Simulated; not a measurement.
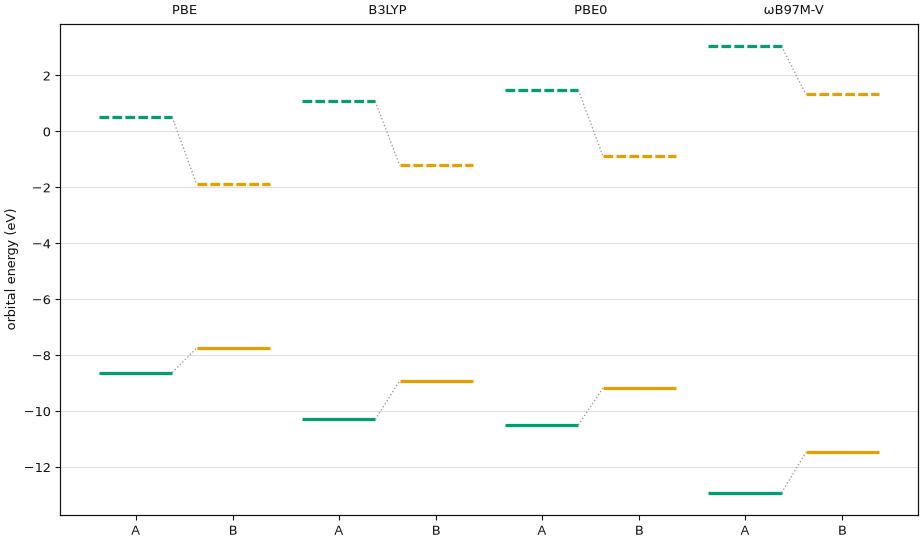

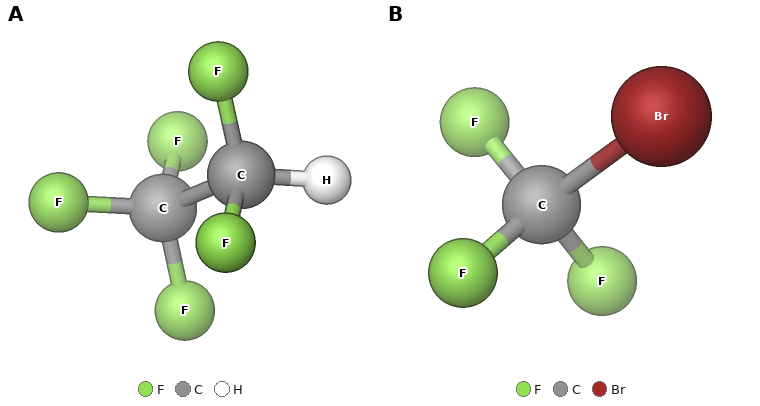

One change: A, C₂HF₅ (SMILES FC(F)C(F)(F)F), becomes B, CBrF₃ (SMILES FC(F)(F)Br). CHF₂ (bound through C) on C is replaced by Br. HOMO (solid) and LUMO (dashed) computed in def2-TZVPP at PBE0-D4/def2-TZVP geometries, both minima by their frequencies, gas phase. Empty levels above zero depend strongly on the basis.

### What does the change do to HOMO and LUMO?

PBE: the HOMO rises by 0.87 eV, the LUMO falls by 2.39 eV, and the separation goes from 9.13 to 5.86 eV. B3LYP: the HOMO rises by 1.38 eV, the LUMO falls by 2.29 eV, and the separation goes from 11.37 to 7.70 eV. PBE0: the HOMO rises by 1.31 eV, the LUMO falls by 2.35 eV, and the separation goes from 11.96 to 8.31 eV. ωB97M-V: the HOMO rises by 1.44 eV, the LUMO falls by 1.72 eV, and the separation goes from 15.96 to 12.80 eV.

### Do the functionals agree on the effect?

They agree on the direction for both levels; the HOMO shift lies between 0.87 and 1.44 eV and the LUMO shift between −2.39 and −1.72 eV, while the separations themselves differ by up to 6.9 eV between functionals.
